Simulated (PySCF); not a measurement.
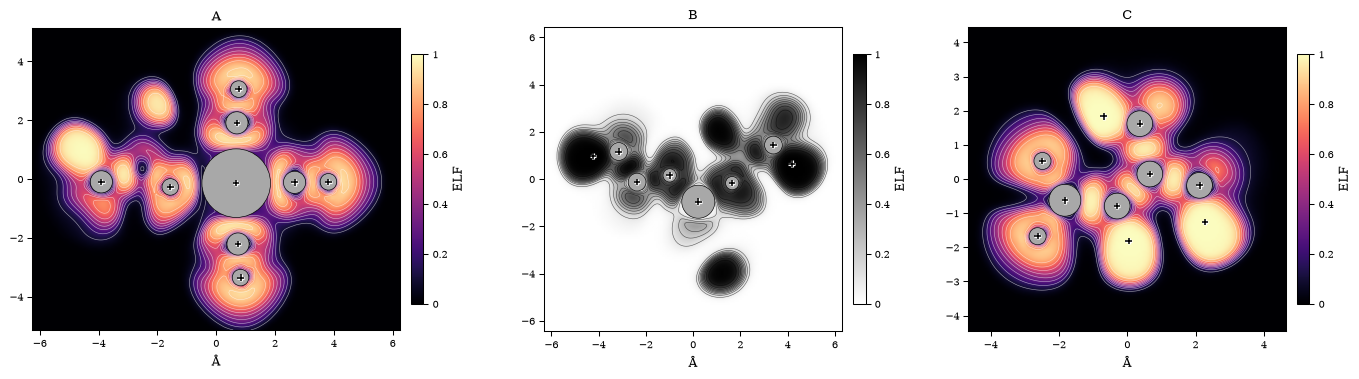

The ELF of 3 systems, each on a plane through atoms (crosses mark nuclei in the plane; grey discs cover the cores).

These are results of CAM-B3LYP/def2-SVPD, SCF density, gas phase, scalar-relativistic core potentials on the heavy atoms (PySCF), not measurements.

System 1: C$_{6}$H$_{16}$O$_{3}$Si (SiH(OEt)3), the plane of atoms O3, C4 and C5. Geometry: PBE0-D3(BJ)/def2-SVP.

```yaml
atoms:
  - { symbol: Si, position_ang: [0.0179, 0.0240, 0.7018] }
  - { symbol: H, position_ang: [0.1178, 0.0315, 2.1890] }
  - { symbol: O, position_ang: [1.5127, 0.1839, 0.0292] }
  - { symbol: C, position_ang: [2.3581, 1.3035, 0.1599] }
  - { symbol: C, position_ang: [3.6673, 1.0272, -0.5395] }
  - { symbol: H, position_ang: [1.8689, 2.1935, -0.2759] }
  - { symbol: H, position_ang: [2.5386, 1.5273, 1.2295] }
  - { symbol: H, position_ang: [4.3415, 1.8935, -0.4623] }
  - { symbol: H, position_ang: [4.1670, 0.1546, -0.0927] }
  - { symbol: H, position_ang: [3.4933, 0.8126, -1.6043] }
  - { symbol: O, position_ang: [-0.9277, 1.2656, 0.1794] }
  - { symbol: C, position_ang: [-2.3239, 1.3711, 0.3432] }
  - { symbol: C, position_ang: [-2.8223, 2.5974, -0.3837] }
  - { symbol: H, position_ang: [-2.8169, 0.4634, -0.0493] }
  - { symbol: H, position_ang: [-2.5785, 1.4381, 1.4187] }
  - { symbol: H, position_ang: [-3.9116, 2.7028, -0.2689] }
  - { symbol: H, position_ang: [-2.3400, 3.5032, 0.0132] }
  - { symbol: H, position_ang: [-2.5876, 2.5282, -1.4562] }
  - { symbol: O, position_ang: [-0.6406, -1.3849, 0.1640] }
  - { symbol: C, position_ang: [-0.0308, -2.6550, 0.2072] }
  - { symbol: C, position_ang: [-0.9148, -3.6597, -0.4928] }
  - { symbol: H, position_ang: [0.9609, -2.6112, -0.2778] }
  - { symbol: H, position_ang: [0.1366, -2.9631, 1.2573] }
  - { symbol: H, position_ang: [-0.4540, -4.6589, -0.4809] }
  - { symbol: H, position_ang: [-1.8961, -3.7213, 0.0010] }
  - { symbol: H, position_ang: [-1.0772, -3.3613, -1.5391] }
```

System 2: C$_{8}$H$_{6}$O$_{6}$W (W(OCMe2)(CO)5), the plane of atoms C12, W1 and C16. Geometry: PBE0-D3(BJ)/def2-SVP; core potentials replace the inner electrons of W.

```xyz
21

W     0.5251   -0.4819   -1.3598
O     0.3058   -0.3551    0.8737
C    -0.3547    0.2880    1.6827
C    -0.2002    0.0126    3.1414
C    -1.3219    1.3366    1.2405
H     0.1858    0.9140    3.6456
H    -1.1829   -0.2020    3.5910
H     0.4851   -0.8276    3.3049
H    -2.1754    0.8428    0.7465
H    -0.8516    1.9781    0.4802
H    -1.6973    1.9446    2.0728
C     0.7933   -0.6945   -3.3142
O     0.9467   -0.8127   -4.4509
C     2.5676   -0.6901   -1.0911
O     3.7017   -0.8067   -0.9933
C    -1.4854   -0.2738   -1.7111
O    -2.6013   -0.1516   -1.9558
C     0.7653    1.5409   -1.6130
O     0.8993    2.6646   -1.8085
C     0.3085   -2.5356   -1.2163
O     0.1999   -3.6748   -1.1949
```

System 3: C$_{5}$H$_{6}$BF$_{2}$N (SMILES C/C(=C/B(F)F)CC#N), the plane of atoms C3, B4 and F5. Geometry: GFN2-xTB.

```xyz
15

C    -1.5486   -0.5853    0.7919
C    -0.2574   -0.2833    0.1056
C     0.9001   -0.8649    0.4528
B     2.3073   -0.6673   -0.1443
F     2.6111    0.0944   -1.1856
F     3.3526   -1.2990    0.3597
C    -0.3688    0.7485   -0.9887
C    -0.6608    2.0356   -0.4037
N    -0.9011    3.0432    0.0781
H    -1.4083   -1.2815    1.6136
H    -1.9884    0.3354    1.1757
H    -2.2584   -1.0150    0.0845
H     0.8540   -1.5786    1.2673
H     0.5529    0.8330   -1.5637
H    -1.1907    0.4927   -1.6652
```

Which map belongs to which system?

Panel A is system 2, C$_{8}$H$_{6}$O$_{6}$W: the plane holds W, O and C. C–O (1.14 Å): the ELF peaks at about 0.90 between the atoms: a multiple bond. Panel B is system 1, C$_{6}$H$_{16}$O$_{3}$Si: the plane holds Si, O, C and H. C–O (1.41 Å): the ELF peaks at about 0.90 between the atoms, as expected for a polar covalent bond. Panel C is system 3, C$_{5}$H$_{6}$BF$_{2}$N: the plane holds C, B, F and H. B–F (1.32 Å): the ELF peaks at about 0.85 between the atoms: a shared but strongly polarised pair.

Run times: 3 timed runs behind this (TDDFT CAM-B3LYP/def2-SVPD; inputs of 15 to 26 atoms) needed 44 s to 3 min of wall time each, on 1 to 2 threads of various AMD EPYC and Intel Xeon processors. The hosts were shared with other jobs.
